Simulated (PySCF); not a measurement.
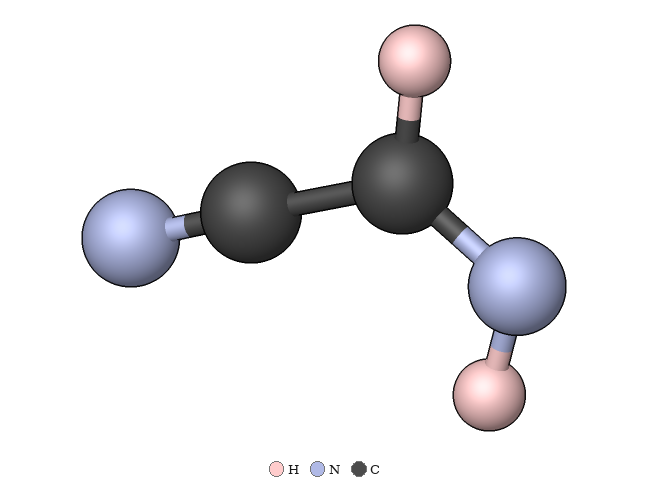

Simulated data, not a measurement (program: PySCF).

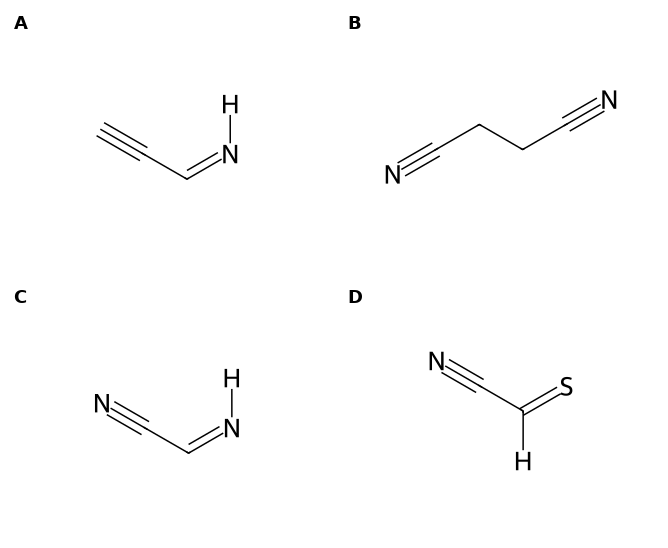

### Which structural formula matches the 3D model?

C, `[H]/N=C\C#N`.

Time and hardware: 4 timed runs behind this (inputs of 5 to 10 atoms) took 8.2 to 25 s of wall time each, on one thread of Arm Neoverse V1 or Arm Neoverse V2. The hosts were shared with other jobs.
